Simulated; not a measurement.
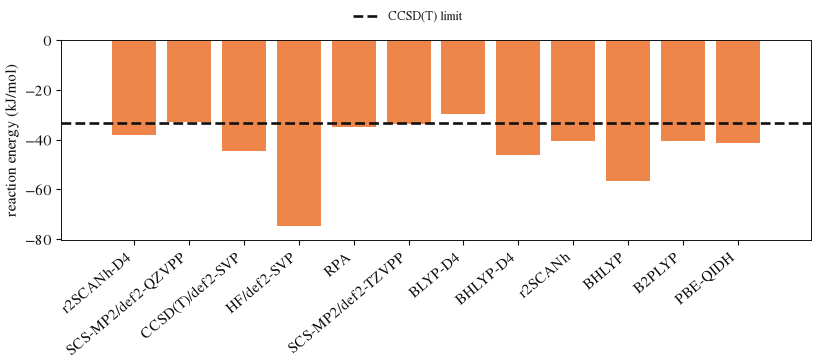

Electronic reaction energy of CH₂BCl₂InO ([Cl][In]([Cl])[CH]1BO1) + H₂ ([H][H]) → CH₃BO (B1CO1) + InHCl₂ ([Cl][InH][Cl]) (SMILES in brackets) at several levels (functionals in def2-TZVPP unless a basis is named), isolated molecules at PBE0-D4 triple-zeta geometries, minima by their frequencies, no zero-point or thermal terms. The line is frozen-core CCSD(T) at the basis limit (MP2 extrapolated from triple and quadruple zeta, plus CCSD(T) less MP2 in a smaller set). RPA, B2PLYP and PBE-QIDH hold a correlation term that converges slowly with the basis, so part of the distance to the limit is basis error. No dispersion term is added to r2SCANh, BHLYP, B2PLYP and PBE-QIDH. The distance of SCS-MP2/def2-QZVPP, CCSD(T)/def2-SVP, HF/def2-SVP and SCS-MP2/def2-TZVPP to the limit includes basis error. Core potentials past Kr.

### Which level comes closest to the line (CCSD(T) limit), and which misses most?

Closest SCS-MP2/def2-QZVPP (−33.0 kJ/mol), against −33.2 kJ/mol; farthest HF/def2-SVP (−74.5 kJ/mol).

### What do zero-point energy and temperature add?

Zero-point change 16.5 kJ/mol; at 298.15 K and 1 bar the CCSD(T) limit plus thermal terms gives an enthalpy of reaction of −23.5 and a free energy of −31.0 kJ/mol (harmonic PBE0-D4 modes, ideal gas).

Caveats: outer-core shells are correlated without core-valence functions, which makes the correlated values less sure; spin-orbit coupling is left out, and with In it can shift these values; one conformer of each flexible molecule.
